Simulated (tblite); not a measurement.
## C$_{6}$H$_{11}$F$_{3}$O$_{2}$: geometry relaxation (part 1 of 2)

- system: C$_{6}$H$_{11}$F$_{3}$O$_{2}$
- method: GFN2-xTB geometry optimisation, gas phase (tblite 0.8.0)

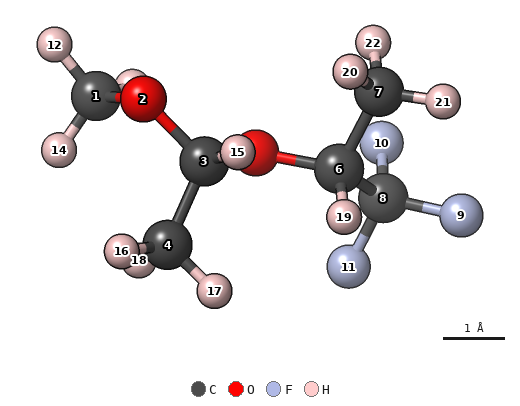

**Figure 1.** The structure as given in the input (ball-and-stick view, seen on its broad side; atoms are numbered from 1 in the order of the input). Bond lengths as drawn: C–C 1.51 to 1.53 Å, C–F 1.35 to 1.36 Å, C–H 1.08 to 1.11 Å and C–O 1.41 to 1.45 Å.

**Input**
```
{"job": {"xc": "GFN2-xTB", "basis": "xTB", "kind": "relax"}, "charge": 0, "multiplicity": 1}
C     -2.616800     0.093600    -1.191700
O     -2.025300     0.969600    -0.253700
C     -0.960500     0.369000     0.521100
C     -1.480800    -0.709500     1.445700
O      0.044700    -0.155700    -0.324400
C      1.379200     0.050900     0.151000
C      1.871500     1.430300    -0.299800
C      2.329600    -1.036300    -0.368700
F      3.582600    -0.870000     0.111100
F      2.400300    -1.049400    -1.716400
F      1.911400    -2.269900     0.024800
H     -3.365500     0.671900    -1.754200
H     -1.894500    -0.295800    -1.887500
H     -3.148500    -0.722800    -0.696600
H     -0.573600     1.197100     1.132900
H     -2.346500    -0.367800     2.041000
H     -0.691400    -1.030200     2.148900
H     -1.782900    -1.616200     0.897900
H      1.393300    -0.001800     1.255000
H      1.235100     2.223100     0.105600
H      2.891800     1.622800     0.043800
H      1.836400     1.516500    -1.386400
```

The first line tells a small driver script what to run in tblite; the rest is the geometry in Å.

Command:
```bash
OMP_NUM_THREADS=1 python <driver script> task.json out
```

**Output**
```
step      E/eV     max force
  0   -1109.92542    1.461
  1   -1110.03456    0.606
  2   -1110.06282    0.396
  3   -1110.07589    0.330
  4   -1110.08628    0.217
  5   -1110.09175    0.206
  6   -1110.09756    0.164
  7   -1110.10123    0.125
  8   -1110.10354    0.081
  9   -1110.10482    0.100
 10   -1110.10600    0.100
 11   -1110.10723    0.088
 12   -1110.10858    0.077
 13   -1110.10995    0.082
 14   -1110.11121    0.079
 15   -1110.11223    0.070
 16   -1110.11304    0.069
 17   -1110.11383    0.064
 18   -1110.11474    0.063
 19   -1110.11565    0.071
 20   -1110.11637    0.061
 21   -1110.11693    0.056
 22   -1110.11750    0.070
 23   -1110.11820    0.082
 24   -1110.11895    0.059
 25   -1110.11960    0.054
 26   -1110.12015    0.049
 27   -1110.12071    0.065
 28   -1110.12136    0.066
 29   -1110.12208    0.073
 30   -1110.12281    0.069
 31   -1110.12351    0.065
 32   -1110.12416    0.065
 33   -1110.12472    0.057
 34   -1110.12521    0.051
 35   -1110.12566    0.052
 36   -1110.12613    0.062
 37   -1110.12658    0.048
 38   -1110.12699    0.051
 39   -1110.12733    0.043
 40   -1110.12762    0.043
 41   -1110.12787    0.033
 42   -1110.12787    0.033
 43   -1110.12799    0.026
 44   -1110.12819    0.028
 45   -1110.12827    0.030
 46   -1110.12848    0.032
 47   -1110.12864    0.034
 48   -1110.12881    0.036
 49   -1110.12897    0.042
 50   -1110.12917    0.047
 51   -1110.12942    0.046
 52   -1110.12970    0.043
 53   -1110.12997    0.039
 54   -1110.13023    0.035
 55   -1110.13049    0.036
 56   -1110.13079    0.034
 57   -1110.13109    0.043
 58   -1110.13136    0.041
 59   -1110.13162    0.039
 60   -1110.13186    0.043
 61   -1110.13209    0.035
 62   -1110.13232    0.033
 63   -1110.13258    0.040
 64   -1110.13292    0.045
 65   -1110.13336    0.048
 66   -1110.13391    0.070
 67   -1110.13452    0.076
 68   -1110.13527    0.068
 69   -1110.13627    0.079
 70   -1110.13774    0.080
 71   -1110.13978    0.123
 72   -1110.14226    0.146
 73   -1110.14510    0.136
 74   -1110.14769    0.182
 75   -1110.12389    0.594
 76   -1110.15190    0.111
 77   -1110.15386    0.094
 78   -1110.15839    0.224
 79   -1110.16208    0.107
 80   -1110.16414    0.106
 81   -1110.17127    0.147
 82   -1110.17427    0.139
 83   -1110.17708    0.152
 84   -1110.18359    0.149
 85   -1110.18691    0.137
 86   -1110.19092    0.146
 87   -1110.19358    0.108
 88   -1110.19586    0.102
 89   -1110.19790    0.097
 90   -1110.19999    0.091
 91   -1110.20181    0.114
 92   -1110.20271    0.159
 93   -1110.20524    0.135
 94   -1110.20768    0.121
 95   -1110.21076    0.092
 96   -1110.21273    0.113
 97   -1110.21516    0.134
 98   -1110.21770    0.133
 99   -1110.22171    0.109
100   -1110.22458    0.131
101   -1110.22684    0.100
102   -1110.22898    0.104
103   -1110.23143    0.102
104   -1110.23414    0.116
105   -1110.23717    0.136
106   -1110.24026    0.108
107   -1110.24315    0.106
108   -1110.24602    0.119
109   -1110.24911    0.164
110   -1110.25195    0.127
111   -1110.25383    0.100
112   -1110.25539    0.085
113   -1110.25707    0.088
114   -1110.25886    0.122
115   -1110.26077    0.117
116   -1110.26257    0.101
117   -1110.26398    0.101
118   -1110.26515    0.083
119   -1110.26609    0.079
120   -1110.26693    0.054
121   -1110.26765    0.046
122   -1110.26825    0.051
123   -1110.26869    0.046
124   -1110.26904    0.045
125   -1110.26933    0.042
126   -1110.26958    0.032
127   -1110.26978    0.025
128   -1110.26994    0.022
129   -1110.27011    0.028
130   -1110.27031    0.032
131   -1110.27057    0.036
132   -1110.27087    0.041
133   -1110.27125    0.049
134   -1110.27172    0.048
135   -1110.27220    0.047
136   -1110.27265    0.046
137   -1110.27305    0.047
138   -1110.27339    0.043
139   -1110.27367    0.047
140   -1110.27388    0.037
141   -1110.27404    0.026
142   -1110.27420    0.031
143   -1110.27437    0.030
144   -1110.27454    0.032
145   -1110.27470    0.029
146   -1110.27487    0.029
147   -1110.27505    0.031
148   -1110.27527    0.036
149   -1110.27551    0.034
150   -1110.27579    0.030
151   -1110.27605    0.036
152   -1110.27625    0.034
153   -1110.27640    0.029
154   -1110.27652    0.020
155   -1110.27662    0.018
156   -1110.27670    0.020
157   -1110.27677    0.023
158   -1110.27683    0.017
159   -1110.27688    0.017
160   -1110.27693    0.019
161   -1110.27700    0.022
162   -1110.27707    0.020
163   -1110.27717    0.028
164   -1110.27728    0.032
165   -1110.27740    0.029
166   -1110.27754    0.031
167   -1110.27768    0.031
168   -1110.27782    0.027
169   -1110.27799    0.033
170   -1110.27818    0.034
171   -1110.27841    0.035
172   -1110.27865    0.042
173   -1110.27894    0.035
174   -1110.27927    0.045
175   -1110.27965    0.056
176   -1110.27997    0.057
177   -1110.28024    0.050
178   -1110.28044    0.037
179   -1110.28064    0.026
180   -1110.28082    0.032
181   -1110.28100    0.032
182   -1110.28117    0.034
183   -1110.28133    0.028
184   -1110.28146    0.024
185   -1110.28158    0.025
186   -1110.28170    0.030
187   -1110.28187    0.033
188   -1110.28207    0.028
189   -1110.28226    0.022
190   -1110.28236    0.025
191   -1110.28244    0.023
192   -1110.28251    0.022
193   -1110.28263    0.015
194   -1110.28268    0.013
195   -1110.28273    0.013
196   -1110.28277    0.012
197   -1110.28280    0.011
198   -1110.28283    0.010
199   -1110.28285    0.011
200   -1110.28286    0.009
201   -1110.28289    0.011
202   -1110.28292    0.013
203   -1110.28295    0.013
204   -1110.28299    0.016
205   -1110.28304    0.015
206   -1110.28309    0.013
207   -1110.28314    0.012
208   -1110.28318    0.013
209   -1110.28321    0.015
210   -1110.28325    0.015
211   -1110.28329    0.016
212   -1110.28334    0.014
213   -1110.28337    0.012
214   -1110.28340    0.010
215   -1110.28343    0.011
216   -1110.28346    0.011
217   -1110.28349    0.011
218   -1110.28351    0.010
219   -1110.28353    0.010
220   -1110.28355    0.009
221   -1110.28357    0.007
222   -1110.28359    0.007
223   -1110.28360    0.007
224   -1110.28361    0.005
225   -1110.28361    0.004
226   -1110.28362    0.004
227   -1110.28362    0.005
228   -1110.28363    0.005
229   -1110.28363    0.003
```

**Trajectory as extended XYZ (Å, eV, eV/Å), 12 frames, from step=0 to step=229**
```
22
Properties=species:S:1:pos:R:3:forces:R:3 step=0 energy=-1109.92542
C    -2.6168    0.0936   -1.1917   -0.7330   0.2960   0.0250
O    -2.0253    0.9696   -0.2537    1.2490  -0.5770   0.4910
C    -0.9605    0.3690    0.5211   -1.1190   0.5340  -0.4780
C    -1.4808   -0.7095    1.4457   -0.3340  -1.0170   0.8280
O     0.0447   -0.1557   -0.3244    0.7410  -0.1880   0.1160
C     1.3792    0.0509    0.1510   -0.4810   0.7930   0.0140
C     1.8715    1.4303   -0.2998    0.2710   0.3960   0.0240
C     2.3296   -1.0363   -0.3687   -0.5550  -0.4450  -0.2520
F     3.5826   -0.8700    0.1111   -0.6140  -0.1080  -0.2720
F     2.4003   -1.0494   -1.7164    0.1340  -0.0890   0.7160
F     1.9114   -2.2699    0.0248    0.4160   0.6280  -0.2780
H    -3.3655    0.6719   -1.7542    0.3030   0.0370   0.2590
H    -1.8945   -0.2958   -1.8875    0.4040  -0.2190  -0.2260
H    -3.1485   -0.7228   -0.6966    0.0580  -0.0830   0.0270
H    -0.5736    1.1971    1.1329   -0.0420   0.0860  -0.1930
H    -2.3465   -0.3678    2.0410    0.4640   0.0100  -0.3760
H    -0.6914   -1.0302    2.1489   -0.2890   0.2520  -0.3080
H    -1.7829   -1.6162    0.8979    0.1390   0.4400   0.0570
H     1.3933   -0.0018    1.2550    0.0800  -0.1530  -0.1730
H     1.2351    2.2231    0.1056    0.0290  -0.2790  -0.0210
H     2.8918    1.6228    0.0438   -0.1450  -0.1520  -0.0730
H     1.8364    1.5165   -1.3864    0.0260  -0.1620   0.0940
22
Properties=species:S:1:pos:R:3:forces:R:3 step=20 energy=-1110.11637
C    -2.5966    0.0781   -1.2034    0.0090  -0.0010   0.0120
O    -1.9390    0.9255   -0.2752   -0.0210   0.0120   0.0090
C    -0.9797    0.3367    0.5352    0.0240   0.0180   0.0090
C    -1.5014   -0.7580    1.4700    0.0010   0.0100  -0.0120
O     0.0804   -0.1913   -0.2658   -0.0460   0.0340   0.0210
C     1.3789    0.1110    0.1729   -0.0290  -0.0010   0.0040
C     1.8890    1.4669   -0.3089    0.0110   0.0040  -0.0280
C     2.2673   -1.0104   -0.3769   -0.0070   0.0060   0.0160
F     3.5295   -0.8942    0.0727    0.0040   0.0090  -0.0230
F     2.3321   -1.0185   -1.7090    0.0100  -0.0120   0.0200
F     1.8423   -2.2185    0.0071   -0.0010  -0.0110  -0.0100
H    -3.2878    0.7221   -1.7440    0.0370   0.0090   0.0020
H    -1.8829   -0.3666   -1.9005    0.0030  -0.0230   0.0400
H    -3.1613   -0.7077   -0.6955    0.0030  -0.0110  -0.0190
H    -0.5987    1.1751    1.1362   -0.0050   0.0210   0.0160
H    -2.3557   -0.3870    2.0285   -0.0340   0.0030  -0.0320
H    -0.7164   -1.0329    2.1693    0.0070  -0.0250  -0.0110
H    -1.7802   -1.6378    0.8992   -0.0010  -0.0210   0.0030
H     1.4413    0.0451    1.2709    0.0300  -0.0240   0.0070
H     1.2561    2.2616    0.0757   -0.0090  -0.0130   0.0190
H     2.9081    1.6188    0.0344    0.0220   0.0240   0.0140
H     1.8646    1.5015   -1.3939   -0.0070  -0.0080  -0.0560
22
Properties=species:S:1:pos:R:3:forces:R:3 step=41 energy=-1110.12787
C    -2.5493    0.0812   -1.1795    0.0020   0.0040   0.0030
O    -1.9386    0.9389   -0.2281   -0.0050   0.0160   0.0010
C    -0.9851    0.3420    0.5862   -0.0300   0.0010  -0.0080
C    -1.5288   -0.7854    1.4680    0.0040  -0.0130   0.0030
O     0.0723   -0.1701   -0.2237    0.0290   0.0140  -0.0030
C     1.3821    0.1345    0.1750    0.0320   0.0090  -0.0010
C     1.8910    1.4789   -0.3437   -0.0040   0.0070  -0.0020
C     2.2427   -1.0020   -0.3903    0.0070  -0.0160   0.0100
F     3.5187   -0.9014    0.0205    0.0120   0.0220  -0.0010
F     2.2708   -1.0228   -1.7238   -0.0060   0.0030   0.0130
F     1.8118   -2.2017    0.0131   -0.0020  -0.0160   0.0040
H    -3.1389    0.7287   -1.8246    0.0160   0.0100   0.0050
H    -1.7920   -0.4409   -1.7667   -0.0060  -0.0070  -0.0160
H    -3.2066   -0.6463   -0.6957   -0.0200   0.0120  -0.0040
H    -0.6142    1.1671    1.2125    0.0020  -0.0310   0.0000
H    -2.4273   -0.4509    1.9796    0.0140   0.0030  -0.0090
H    -0.7797   -1.0683    2.2020    0.0060   0.0120   0.0110
H    -1.7518   -1.6546    0.8560   -0.0080  -0.0020   0.0050
H     1.4808    0.0799    1.2713    0.0010  -0.0020  -0.0080
H     1.2571    2.2798    0.0269   -0.0160  -0.0110  -0.0010
H     2.9108    1.6450   -0.0050   -0.0160  -0.0110  -0.0100
H     1.8640    1.4878   -1.4308   -0.0140  -0.0050   0.0080
22
Properties=species:S:1:pos:R:3:forces:R:3 step=62 energy=-1110.13232
C    -2.5573    0.1136   -1.1884    0.0100   0.0020   0.0100
O    -1.9134    0.9389   -0.2306    0.0050   0.0120  -0.0010
C    -0.9753    0.3177    0.5828    0.0000   0.0060   0.0050
C    -1.5289   -0.8010    1.4695   -0.0080   0.0070  -0.0080
O     0.0841   -0.2105   -0.2159   -0.0230  -0.0090   0.0070
C     1.3890    0.1226    0.1778   -0.0170  -0.0040  -0.0080
C     1.8599    1.4741   -0.3533    0.0060   0.0100  -0.0140
C     2.2707   -1.0027   -0.3759    0.0070  -0.0040   0.0130
F     3.5488   -0.8593    0.0151    0.0170   0.0220  -0.0100
F     2.2801   -1.0525   -1.7087    0.0010   0.0030   0.0140
F     1.8781   -2.2038    0.0616   -0.0070  -0.0110  -0.0070
H    -3.0947    0.7963   -1.8440    0.0090  -0.0120   0.0080
H    -1.8256   -0.4542   -1.7662   -0.0040  -0.0070   0.0160
H    -3.2683   -0.5688   -0.7135    0.0150   0.0010   0.0000
H    -0.5922    1.1362    1.2091   -0.0070  -0.0100   0.0310
H    -2.4258   -0.4612    1.9793   -0.0110   0.0190  -0.0180
H    -0.7809   -1.0735    2.2095   -0.0070  -0.0190  -0.0160
H    -1.7541   -1.6753    0.8659   -0.0050   0.0020  -0.0040
H     1.4887    0.0791    1.2747    0.0120   0.0010  -0.0090
H     1.2195    2.2634    0.0301   -0.0150  -0.0020   0.0140
H     2.8836    1.6591   -0.0415    0.0230   0.0070   0.0040
H     1.8035    1.4811   -1.4383   -0.0010  -0.0150  -0.0290
```

Cost: the GFN2-xTB geometry optimisation behind this (22 atoms in its input) took 1.4 s on one thread of Intel Xeon 6975P-C. The host was shared with other jobs, which can slow a run.
